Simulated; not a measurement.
# Mg2ZnO3: from a guess to a relaxed structure, part 2 of 4

Where does this trial cell of Mg2ZnO3 go when cell and atoms are let free?

DFT PBE, scalar-relativistic, plane waves, PAW.

### Step 4. Coarse relaxation

input.yaml

```yaml
crystal:
  lattice:
    - [2.67437068, -3.2720696, 0.0]
    - [2.67437068, 3.2720696, 0.0]
    - [0.0, 0.0, 4.12788347]
  atoms:
    - { symbol: Mg, position: [0.0, 0.5, 0.0] }
    - { symbol: Mg, position: [0.5, 0.0, 0.0] }
    - { symbol: Zn, position: [0.0, 0.0, 0.0] }
    - { symbol: O, position: [0.26356172, 0.26356172, 0.0] }
    - { symbol: O, position: [0.73643828, 0.73643828, 0.0] }
    - { symbol: O, position: [0.0, 0.0, 0.5] }
basis:
  ecutwfc: 420
kpoints:
  mp_grid: { grid: [4, 4, 4] }
hamiltonian:
  xc: pbe
scf:
  occupations: { method: gaussian, width: 0.1 }
  lower_state_search: "off"
output:
  forces: true
  stress: true
  eigenvalues: true
relax:
  adjacent_minimum: "off"
  f_tol: 0.04
  max_steps: 70
  cell: { stress_tol: 0.4 }
```

Command:

```
$ dft run input.yaml --threads 1 --pin off --max-ram 2560MiB --backend cpu --events-out ev --progress --plain --runs-dir out
```

Standard output:

```text
Warning: RAYON_NUM_THREADS=1 ignored (pool sized by the plan → 1); use --threads N
Engine: dft, x86_64-unknown-linux-gnu
Pseudopotentials: kind: paw
Pseudopotential: Mg, paw, valence charge 10, recommended cutoff 420 eV (normal), Mg.paw
Pseudopotential: Zn, paw, valence charge 12, recommended cutoff 420 eV (normal), Zn.paw
Pseudopotential: O, paw, valence charge 6, recommended cutoff 420 eV (normal), O.paw
Functional definition: PBE
  parameter kappa = 0.804
  parameter beta = 0.06672455060314922
  exchange = pbe_x(kappa = kappa, mu = beta*pi^2/3)
  correlation = pbe_c(beta = beta)
Crystal: 6 atoms, lattice volume = 72.244 Å³
Basis set: ecut = 420 eV, 1383 PW (Γ), exchange–correlation on 60×60×60 points (8 copies of the dense FFT grid, shifted against one another)
Bands: 31, of which v1, the nominal top of the filled ones, is band 25 counted from 1 (24 counted from 0)
Symmetry: 8 space group operations
Space group: Cmmm (ITA 65), of the structure as read, at distance tolerance 4.2e-5 Å
k-points: 21 of 64
Non-local potential: Mg, projectors of the file, l = 0: 3, l = 1: 2, l = 2: 1
Non-local potential: Zn, projectors of the file, l = 0: 2, l = 1: 2, l = 2: 3, l = 3: 1
Non-local potential: O, projectors of the file, l = 0: 2, l = 1: 2, l = 2: 1
PAW form: soft (Blöchl's): semilocal exchange-correlation on the pseudo side does not see the compensation charge
PAW one-centre angular grid: Mg, 110 points (default); XC on 64 Gauss nodes
PAW one-centre angular grid: Zn, 590 points (default); XC on 64 Gauss nodes
PAW one-centre angular grid: O, 110 points (default); XC on 64 Gauss nodes
Initial density: superposition of atomic densities (neutral atoms: chi_scale 0, normalization atom), corrected by the library's trained network
Initial wavefunctions: pseudopotential atomic-orbital guess
Functional: x = pbe(κ = 0.804, μ = 0.2195149727645171), c = pbe(β = 0.06672455060314922)
SCF iter   1: F=—  HF=-8852.248511 eV  |F-HF|=—  |Δ(HF+E_count)|=         —  Δρ=1.09e-2  dr2=6.84e-2  ethr=1.77e-3  ⟨swp⟩=6.5  Hψ=3127  notcnv=0
preconditioner: auto → LDOS  [insulator: Δε(μ)=0.291 eV  Ē_g=13.845 eV  σ=0.100 eV  W_gap=0.67  n_scr=22 (ndim 8)  ℏωp=25.5 eV  f_vac=0.209  D(μ)=1.06/eV (n_scr^D=6)  ε∞_Penn≈4.4  β→1.0]
SCF iter   2: F=—  HF=-8852.243736 eV  |F-HF|=—  |Δ(HF+E_count)|=   4.78e-3  Δρ=4.05e-3  dr2=1.04e-2  ethr=1.37e-4  ⟨swp⟩=2.0  Hψ=1274  notcnv=0  defer=28
SCF iter   3: F=—  HF=-8852.243292 eV  |F-HF|=—  |Δ(HF+E_count)|=   4.43e-4  Δρ=1.82e-3  dr2=2.08e-3  ethr=2.08e-5  ⟨swp⟩=2.0  Hψ=1016  notcnv=0  defer=28
SCF iter   4: F=—  HF=-8852.243104 eV  |F-HF|=—  |Δ(HF+E_count)|=   1.88e-4  Δρ=4.83e-4  dr2=1.18e-4  ethr=4.15e-6  ⟨swp⟩=2.0  Hψ=930  notcnv=0  defer=28
SCF iter   5: F=—  HF=-8852.243099 eV  |F-HF|=—  |Δ(HF+E_count)|=   5.57e-6  Δρ=2.27e-4  dr2=2.73e-5  ethr=2.36e-7  ⟨swp⟩=2.0  Hψ=983  notcnv=0  defer=28
SCF iter   6: F=—  HF=-8852.242972 eV  |F-HF|=—  |Δ(HF+E_count)|=   1.26e-4  Δρ=6.28e-5  dr2=2.93e-6  ethr=5.46e-8  ⟨swp⟩=2.0  Hψ=894  notcnv=0  defer=28
SCF iter   7: F=—  HF=-8852.242973 eV  |F-HF|=—  |Δ(HF+E_count)|=   9.11e-7  Δρ=2.02e-5  dr2=1.82e-7  ethr=5.87e-9  ⟨swp⟩=2.0  Hψ=795  notcnv=0  defer=28
SCF iter   8: F=-8852.242973 eV  HF=-8852.242973 eV  |F-HF|=1.31e-9  |Δ(HF+E_count)|=   2.07e-8  Δρ=3.05e-6  dr2=6.79e-9  ethr=2.00e-10  ⟨swp⟩=9.7  Hψ=2914  notcnv=0
SCF 1 converged in 8 iterations: F = -8852.242973 eV  dr2 = 6.79e-9
relax step   1: F+E_penalty+E_count = -8852.24297325 eV  Δ(F+E_penalty+E_count) = +0.000e0 eV  max|allowed force component| = 2.504e1 eV/Å  Δτ_max = 0.0000 Å  P = +113.295 GPa  Ω = 72.244 Å³  (8 SCF iters, dr2 threshold 1.00e-7 eV, accepted)
[... from here on, the SCF cycles and remarks between the steps are left out ...]
relax step   2: F+E_penalty+E_count = -8859.38048823 eV  Δ(F+E_penalty+E_count) = -7.138e0 eV  max|allowed force component| = 1.185e1 eV/Å  Δτ_max = 0.0614 Å  P = +64.253 GPa  Ω = 78.576 Å³  energy of the carried Pulay correction = -2.239e-2 eV  (9 SCF iters, dr2 threshold 6.00e-7 eV, accepted)
relax step   3: F+E_penalty+E_count = -8863.39269078 eV  Δ(F+E_penalty+E_count) = -4.012e0 eV  max|allowed force component| = 5.173e0 eV/Å  Δτ_max = 0.0529 Å  P = +31.753 GPa  Ω = 85.577 Å³  energy of the carried Pulay correction = -4.507e-2 eV  (8 SCF iters, dr2 threshold 6.00e-7 eV, accepted)
relax step   4: F+E_penalty+E_count = -8865.05921307 eV  Δ(F+E_penalty+E_count) = -1.667e0 eV  max|allowed force component| = 2.187e0 eV/Å  Δτ_max = 0.0302 Å  P = +15.222 GPa  Ω = 90.990 Å³  energy of the carried Pulay correction = -6.129e-2 eV  (8 SCF iters, dr2 threshold 6.00e-7 eV, accepted)
relax step   5: F+E_penalty+E_count = -8865.80466548 eV  Δ(F+E_penalty+E_count) = -7.455e-1 eV  max|allowed force component| = 8.305e-1 eV/Å  Δτ_max = 0.0117 Å  P = +5.814 GPa  Ω = 94.866 Å³  energy of the carried Pulay correction = -7.227e-2 eV  (9 SCF iters, dr2 threshold 6.00e-7 eV, accepted)
relax step   6: F+E_penalty+E_count = -8866.12026976 eV  Δ(F+E_penalty+E_count) = -3.156e-1 eV  max|allowed force component| = 3.023e-1 eV/Å  Δτ_max = 0.0038 Å  P = +0.664 GPa  Ω = 96.833 Å³  energy of the carried Pulay correction = -7.765e-2 eV  (8 SCF iters, dr2 threshold 6.00e-7 eV, accepted)
relax step   7: F+E_penalty+E_count = -8866.20723899 eV  Δ(F+E_penalty+E_count) = -8.697e-2 eV  max|allowed force component| = 1.241e-2 eV/Å  Δτ_max = 0.0133 Å  P = -0.798 GPa  Ω = 95.781 Å³  energy of the carried Pulay correction = -7.479e-2 eV  (9 SCF iters, dr2 threshold 6.00e-7 eV, accepted)
relax step   8: F+E_penalty+E_count = -8866.21167217 eV  Δ(F+E_penalty+E_count) = -4.433e-3 eV  max|allowed force component| = 2.463e-2 eV/Å  Δτ_max = 0.0039 Å  P = +0.323 GPa  Ω = 94.766 Å³  energy of the carried Pulay correction = -7.199e-2 eV  (6 SCF iters, dr2 threshold 6.00e-7 eV, accepted)
relax step   9: F+E_penalty+E_count = -8866.21136553 eV  Δ(F+E_penalty+E_count) = +3.066e-4 eV  max|allowed force component| = 2.488e-3 eV/Å  Δτ_max = 0.0001 Å  P = -0.007 GPa  Ω = 95.001 Å³  energy of the carried Pulay correction = -7.264e-2 eV  (4 SCF iters, dr2 threshold 6.00e-7 eV, accepted)
relax step  10: F+E_penalty+E_count = -8867.07649409 eV  Δ(F+E_penalty+E_count) = -8.651e-1 eV  max|allowed force component| = 9.396e-2 eV/Å  Δτ_max = 0.0000 Å  P = +8.525 GPa  Ω = 95.001 Å³  stress off target by 1.79e1 GPa  SCF on the basis re-selected at this cell (its energy is not comparable with the rows above)  (10 SCF iters)
relax step  11: F+E_penalty+E_count = -8867.42677034 eV  Δ(F+E_penalty+E_count) = -3.503e-1 eV  max|allowed force component| = 1.046e-1 eV/Å  Δτ_max = 0.0351 Å  P = +6.282 GPa  Ω = 98.545 Å³  energy of the carried Pulay correction = -1.105e-2 eV  (8 SCF iters, dr2 threshold 6.00e-7 eV, accepted)
relax step  12: F+E_penalty+E_count = -8867.67729691 eV  Δ(F+E_penalty+E_count) = -2.505e-1 eV  max|allowed force component| = 2.162e-2 eV/Å  Δτ_max = 0.0253 Å  P = +3.741 GPa  Ω = 102.672 Å³  energy of the carried Pulay correction = -2.814e-2 eV  (8 SCF iters, dr2 threshold 6.00e-7 eV, accepted)
relax step  13: F+E_penalty+E_count = -8867.84440353 eV  Δ(F+E_penalty+E_count) = -1.671e-1 eV  max|allowed force component| = 7.497e-2 eV/Å  Δτ_max = 0.0270 Å  P = +2.064 GPa  Ω = 106.229 Å³  energy of the carried Pulay correction = -4.738e-2 eV  (8 SCF iters, dr2 threshold 6.00e-7 eV, accepted)
relax step  14: F+E_penalty+E_count = -8867.94132676 eV  Δ(F+E_penalty+E_count) = -9.692e-2 eV  max|allowed force component| = 6.971e-2 eV/Å  Δτ_max = 0.0298 Å  P = +0.755 GPa  Ω = 109.277 Å³  energy of the carried Pulay correction = -6.548e-2 eV  (7 SCF iters, dr2 threshold 6.00e-7 eV, accepted)
relax step  15: F+E_penalty+E_count = -8867.96890286 eV  Δ(F+E_penalty+E_count) = -2.758e-2 eV  max|allowed force component| = 2.537e-2 eV/Å  Δτ_max = 0.0324 Å  P = -0.192 GPa  Ω = 111.889 Å³  energy of the carried Pulay correction = -8.042e-2 eV  (6 SCF iters, dr2 threshold 6.00e-7 eV, accepted)
relax step  16: F+E_penalty+E_count = -8867.96945050 eV  Δ(F+E_penalty+E_count) = -5.476e-4 eV  max|allowed force component| = 9.865e-3 eV/Å  Δτ_max = 0.0025 Å  P = -0.049 GPa  Ω = 111.851 Å³  energy of the carried Pulay correction = -8.024e-2 eV  (4 SCF iters, dr2 threshold 6.00e-7 eV, accepted)
relax step  17: F+E_penalty+E_count = -8868.25232237 eV  Δ(F+E_penalty+E_count) = -2.829e-1 eV  max|allowed force component| = 1.639e-2 eV/Å  Δτ_max = 0.0000 Å  P = +2.095 GPa  Ω = 111.851 Å³  stress off target by 5.61e0 GPa  SCF on the basis re-selected at this cell (its energy is not comparable with the rows above)  (8 SCF iters)
relax step  18: F+E_penalty+E_count = -8868.35553255 eV  Δ(F+E_penalty+E_count) = -1.032e-1 eV  max|allowed force component| = 1.441e-2 eV/Å  Δτ_max = 0.0265 Å  P = +1.609 GPa  Ω = 115.023 Å³  energy of the carried Pulay correction = -7.914e-3 eV  (8 SCF iters, dr2 threshold 6.00e-7 eV, accepted)
relax step  19: F+E_penalty+E_count = -8868.42578154 eV  Δ(F+E_penalty+E_count) = -7.025e-2 eV  max|allowed force component| = 5.213e-3 eV/Å  Δτ_max = 0.0229 Å  P = +0.953 GPa  Ω = 118.203 Å³  energy of the carried Pulay correction = -1.767e-2 eV  (8 SCF iters, dr2 threshold 6.00e-7 eV, accepted)
relax step  20: F+E_penalty+E_count = -8868.46583680 eV  Δ(F+E_penalty+E_count) = -4.006e-2 eV  max|allowed force component| = 9.451e-3 eV/Å  Δτ_max = 0.0216 Å  P = +0.511 GPa  Ω = 121.101 Å³  energy of the carried Pulay correction = -2.845e-2 eV  (7 SCF iters, dr2 threshold 6.00e-7 eV, accepted)
relax step  21: F+E_penalty+E_count = -8868.47385912 eV  Δ(F+E_penalty+E_count) = -8.022e-3 eV  max|allowed force component| = 1.627e-2 eV/Å  Δτ_max = 0.0192 Å  P = +0.068 GPa  Ω = 123.867 Å³  energy of the carried Pulay correction = -4.066e-2 eV  (8 SCF iters, dr2 threshold 6.00e-7 eV, accepted)
relax step  22: F+E_penalty+E_count = -8868.57195578 eV  Δ(F+E_penalty+E_count) = -9.810e-2 eV  max|allowed force component| = 1.154e-2 eV/Å  Δτ_max = 0.0000 Å  P = +0.577 GPa  Ω = 123.867 Å³  stress off target by 1.95e0 GPa  SCF on the basis re-selected at this cell (its energy is not comparable with the rows above)  (9 SCF iters)
relax step  23: F+E_penalty+E_count = -8868.60313341 eV  Δ(F+E_penalty+E_count) = -3.118e-2 eV  max|allowed force component| = 1.754e-2 eV/Å  Δτ_max = 0.0176 Å  P = +0.412 GPa  Ω = 126.618 Å³  energy of the carried Pulay correction = -5.805e-3 eV  (8 SCF iters, dr2 threshold 6.00e-7 eV, accepted)
relax step  24: F+E_penalty+E_count = -8868.61611491 eV  Δ(F+E_penalty+E_count) = -1.298e-2 eV  max|allowed force component| = 1.397e-2 eV/Å  Δτ_max = 0.0212 Å  P = +0.143 GPa  Ω = 129.627 Å³  energy of the carried Pulay correction = -1.336e-2 eV  (8 SCF iters, dr2 threshold 6.00e-7 eV, accepted)
relax step  25: F+E_penalty+E_count = -8868.61479325 eV  Δ(F+E_penalty+E_count) = +1.322e-3 eV  max|allowed force component| = 1.925e-2 eV/Å  Δτ_max = 0.0203 Å  P = +0.088 GPa  Ω = 131.666 Å³  energy of the carried Pulay correction = -1.930e-2 eV  (8 SCF iters, dr2 threshold 6.00e-7 eV, accepted)
relax step  26: F+E_penalty+E_count = -8868.65051989 eV  Δ(F+E_penalty+E_count) = -3.573e-2 eV  max|allowed force component| = 2.002e-2 eV/Å  Δτ_max = 0.0000 Å  P = +0.268 GPa  Ω = 131.666 Å³  stress off target by 7.06e-1 GPa  SCF on the basis re-selected at this cell (its energy is not comparable with the rows above)  (8 SCF iters)
relax step  27: F+E_penalty+E_count = -8868.65351990 eV  Δ(F+E_penalty+E_count) = -3.000e-3 eV  max|allowed force component| = 2.293e-3 eV/Å  Δτ_max = 0.0109 Å  P = +0.133 GPa  Ω = 133.897 Å³  energy of the carried Pulay correction = -4.454e-3 eV  (7 SCF iters, dr2 threshold 6.00e-7 eV, accepted)
relax step  28: F+E_penalty+E_count = -8868.65186643 eV  Δ(F+E_penalty+E_count) = +1.653e-3 eV  max|allowed force component| = 7.814e-3 eV/Å  Δτ_max = 0.0107 Å  P = +0.160 GPa  Ω = 135.296 Å³  energy of the carried Pulay correction = -7.572e-3 eV  (10 SCF iters, accepted)
relax step  29: F+E_penalty+E_count = -8868.66178793 eV  Δ(F+E_penalty+E_count) = -9.922e-3 eV  max|allowed force component| = 9.300e-3 eV/Å  Δτ_max = 0.0000 Å  P = +0.201 GPa  Ω = 135.296 Å³  stress off target by 2.51e-1 GPa  SCF on the basis re-selected at this cell (its energy is not comparable with the rows above)  (8 SCF iters)
basis re-selected at this cell: Δ(F+E_penalty+E_count) = -9.922e-3 eV, ΔP = +0.042 GPa vs the last step (what re-selecting the basis moved, of the pressure what is left beyond the Pulay correction that the steps carried, after the strain that the cell walked since its last selection, with what the two solves' SCF thresholds leave and, on support functions, any second-order correction that the steps lacked; it is no measure of the basis error at this ecutwfc). This SCF's stress stands 2.51e-1 GPa from its target on what of the cell is left free (relax.cell.stress_tol is 4.00e-1 GPa) and its largest allowed force component is 9.30e-3 eV/Å (relax.f_tol is 4.00e-2 eV/Å): within both
SCF converged after 8 iterations
Free energy (F): -8868.661788 eV
Harris-Foulkes:  -8868.661788 eV  (|F-HF|=3.45e-9)
Internal energy: -8868.661357 eV  (E = F + TS)
E sigma→0 (E₀):  -8868.661572 eV
Entropy (-TS):   -0.000431 eV (-0.072 meV/atom)
Fermi energy:    1.762186 eV
--- Per-component energies (eV) ---
  E_band       = -904.801955
  E_kinetic    = 804.194095
  E_local      = -8318.299413  (includes V_loc(G=0)·N_el)
  E_nonlocal   = 950.170672
  E_hartree    = 3311.276264
  E_xc         = -414.801293
  E_vxc        = -406.647737  (∫ρ·V_xc dr)
  E_paw        = -2885.399391  (= ΣΔE_a)
  E_vpaw       = -556.777759  (= ΣTr[D̂ρ^β])
  E_aug_tail   = 0.006935  (compensation charges beyond the density's cutoff)
  E_ewald      = -2315.809226
  E_smearing   = -0.000431  (= −TS)
  E_closure    = -0.000000  (closes the sum)
  Σ components = -8868.661788   (vs F -8868.661788, Δ=0.00e0)
--- Forces (eV/Å), atoms counted from 1 ---
  atom   1  Mg     0.00000000    -0.00000000     0.00000000
  atom   2  Mg     0.00000000    -0.00000000     0.00000000
  atom   3  Zn     0.00000000    -0.00000000     0.00000000
  atom   4  O      0.00930023     0.00000000    -0.00000000
  atom   5  O     -0.00930023     0.00000000     0.00000000
  atom   6  O      0.00000000     0.00000000     0.00000000
  max |Σ_I F_I| component: 1.73e-18 eV/Å
--- Stress (GPa, compression-positive) ---
        0.227868       0.000000       0.000000
        0.000000       0.125443       0.000000
        0.000000       0.000000       0.251142
  P = ⅓ Tr σ = 0.2015 GPa (2.015 kbar)
--- Band table (eV; the first three rows and the last of 21) ---
  k-point 0: bands = ["-72.9258", "-72.9257", "-39.7845", "-39.7838", "-39.7767", "-39.7760", "-39.5125", "-39.5000", "-15.2936", "-14.7155", "-14.5235", "-4.0799", "-4.0415", "-3.9246", "-3.7062", "-3.4841", "-2.1244", "-1.6358", "-1.1753", "-1.0318", "-0.2000", "-0.1604", "0.7102", "0.7373", "1.0799", "1.8885", "5.1951", "5.5866", "6.0742", "7.8730", "8.1088"]
[... 3 lines left out ...]
--- Relaxed structure (24 steps of the walk, 24 accepted, 5 SCFs on fresh bases) ---
  F+E_penalty+E_count = -8868.66178793 eV   max|allowed force component| = 9.300e-3 eV/Å   (the final SCF, on the basis selected at the relaxed cell)
  cell:  # Å, volume = 135.2964 Å³
    - [5.147213150526097, -3.6046893224997834, -1.1993949900795231e-16]
    - [5.147213150526097, 3.6046893224997834, -1.1993949900795231e-16]
    - [-1.8512627253115408e-16, 4.2948689092873813e-33, 3.6459966609532817]
  atoms:
    - { symbol: Mg, position: [5.551115123125783e-17, 0.49999999999999994, 3.0814879110195774e-33] }
    - { symbol: Mg, position: [0.49999999999999994, 5.551115123125783e-17, 3.0814879110195774e-33] }
    - { symbol: Zn, position: [3.918911121435572e-19, 3.918911121435572e-19, -3.1104397824925915e-35] }
    - { symbol: O, position: [0.23491717463314724, 0.23491717463314724, 2.060375310807647e-18] }
    - { symbol: O, position: [0.7650828253668527, 0.7650828253668527, -2.0603753108076376e-18] }
    - { symbol: O, position: [3.9189111214355876e-19, 3.9189111214355876e-19, 0.49999999999999994] }
```

It took 3.7 min on 1 thread of Intel Xeon at 2.70GHz, shared host; peak memory 0.45 GiB.

Step by step:

| step | E - E(step 1) (eV/cell) | largest force component (eV/Å) | pressure (GPa) | volume (Å³) |
| --- | --- | --- | --- | --- |
| 1 | 0.0000 | 25.0433 | 113.29 | 72.24 |
| 2 | -7.1375 | 11.8548 | 64.25 | 78.58 |
| 3 | -11.1497 | 5.1726 | 31.75 | 85.58 |
| 4 | -12.8162 | 2.1871 | 15.22 | 90.99 |
| 5 | -13.5617 | 0.8305 | 5.81 | 94.87 |
| 6 | -13.8773 | 0.3023 | 0.66 | 96.83 |
| 7 | -13.9643 | 0.0124 | -0.80 | 95.78 |
| 8 | -13.9687 | 0.0246 | 0.32 | 94.77 |
| 9 | -13.9684 | 0.0025 | -0.01 | 95.00 |
| 10 | -14.8335 | 0.0940 | 8.52 | 95.00 |
| 11 | -15.1838 | 0.1046 | 6.28 | 98.54 |
| 12 | -15.4343 | 0.0216 | 3.74 | 102.67 |
| 13 | -15.6014 | 0.0750 | 2.06 | 106.23 |
| 14 | -15.6984 | 0.0697 | 0.75 | 109.28 |
| 15 | -15.7259 | 0.0254 | -0.19 | 111.89 |
| 16 | -15.7265 | 0.0099 | -0.05 | 111.85 |
| 17 | -16.0093 | 0.0164 | 2.09 | 111.85 |
| 18 | -16.1126 | 0.0144 | 1.61 | 115.02 |
| 19 | -16.1828 | 0.0052 | 0.95 | 118.20 |
| 20 | -16.2229 | 0.0095 | 0.51 | 121.10 |
| 21 | -16.2309 | 0.0163 | 0.07 | 123.87 |
| 22 | -16.3290 | 0.0115 | 0.58 | 123.87 |
| 23 | -16.3602 | 0.0175 | 0.41 | 126.62 |
| 24 | -16.3731 | 0.0140 | 0.14 | 129.63 |
| 25 | -16.3718 | 0.0192 | 0.09 | 131.67 |
| 26 | -16.4075 | 0.0200 | 0.27 | 131.67 |
| 27 | -16.4105 | 0.0023 | 0.13 | 133.90 |
| 28 | -16.4089 | 0.0078 | 0.16 | 135.30 |
| 29 | -16.4188 | 0.0093 | 0.20 | 135.30 |

Step 1 is the start. Steps 10, 17, 22, 26, 29 each repeat the geometry before them on a plane-wave basis chosen anew, so the energy can jump there without any move. The walk judges its steps with a correction for the finite basis (Pulay term) that this column leaves out, so accepted steps can climb here and lower ones be refused.

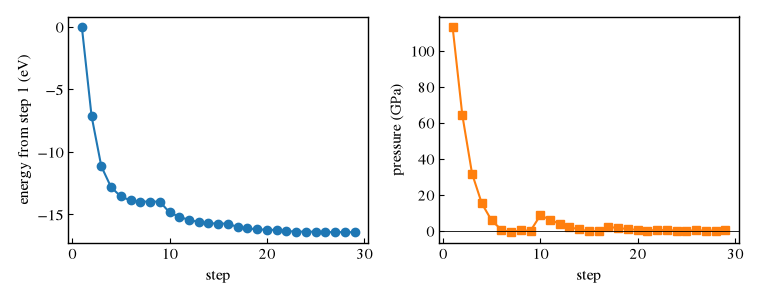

Energy and pressure along the relaxation.

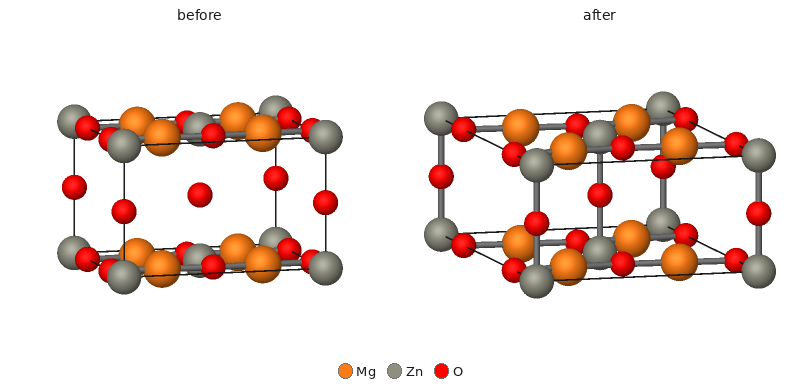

Before and after, at one scale.

Lengths and angles in the start's conventional setting:

|  | before | after | change |
| --- | --- | --- | --- |
| a (Å) | 5.349 | 10.294 | +92.5 % |
| b (Å) | 6.544 | 7.209 | +10.2 % |
| c (Å) | 4.128 | 3.646 | -11.7 % |
| volume (Å³/atom) | 12.04 | 22.55 | +87.3 % |
| shortest distance (Å) | 1.410 | 1.809 | +28.3 % |
| space group (0.01 Å) | Cmmm | Cmmm | same |

Forces and stress were held to the start's 8 operations: a distortion of lower symmetry was not tested.

### Step 5. Coarse relaxation, continued

The end of the coarse run is made exact in the group found at a tolerance of 0.06 Å and reduced to its primitive cell.

input.yaml

```yaml
crystal:
  lattice:
    - [3.6046893225, -5.1472131505, 0.0]
    - [3.6046893225, 5.1472131505, 0.0]
    - [0.0, 0.0, 3.645996661]
  atoms:
    - { symbol: Mg, position: [0.5, 0.0, 0.0] }
    - { symbol: Mg, position: [0.0, 0.5, 0.0] }
    - { symbol: Zn, position: [0.0, 0.0, 0.0] }
    - { symbol: O, position: [0.7650828254, 0.2349171746, 0.0] }
    - { symbol: O, position: [0.2349171746, 0.7650828254, 0.0] }
    - { symbol: O, position: [0.0, 0.0, 0.5] }
basis:
  ecutwfc: 420
kpoints:
  mp_grid: { grid: [4, 4, 6] }
hamiltonian:
  xc: pbe
scf:
  occupations: { method: gaussian, width: 0.1 }
  lower_state_search: "off"
output:
  forces: true
  stress: true
  eigenvalues: true
relax:
  adjacent_minimum: "off"
  f_tol: 0.04
  max_steps: 70
  cell: { stress_tol: 0.4 }
```

Command:

```
$ dft run input.yaml --threads 1 --pin off --max-ram 2560MiB --backend cpu --events-out ev --progress --plain --runs-dir out
```

Standard output, cut to the lines that bear on the results:

```text
[...]
relax step   2: F+E_penalty+E_count = -8868.66437163 eV  Δ(F+E_penalty+E_count) = -1.060e-8 eV  max|allowed force component| = 9.624e-3 eV/Å  Δτ_max = 0.0000 Å  P = +0.191 GPa  Ω = 135.296 Å³  stress off target by 2.39e-1 GPa  SCF on the basis re-selected at this cell (its energy is not [...]
SCF converged after 6 iterations
Free energy (F): -8868.664372 eV
[...]
E sigma→0 (E₀):  -8868.664229 eV
[...]
  cell:  # Å, volume = 135.2964 Å³
    - [3.6046893225, -5.1472131505, 0.0]
    - [3.6046893225, 5.1472131505, 0.0]
    - [0.0, 0.0, 3.645996661]
  atoms:
    - { symbol: Mg, position: [0.5000000000000001, 0.0, 0.0] }
    - { symbol: Mg, position: [0.0, 0.5000000000000001, 0.0] }
    - { symbol: Zn, position: [0.0, 0.0, 0.0] }
    - { symbol: O, position: [0.7650828254000002, 0.2349171746, 0.0] }
    - { symbol: O, position: [0.2349171746, 0.7650828254000002, 0.0] }
    - { symbol: O, position: [0.0, 0.0, 0.5000000000000001] }
```

Run time: 26 s. Hardware: 1 thread of Intel Xeon at 2.70GHz, shared host; peak memory 0.45 GiB.

(Continued in part 3 of 4.)
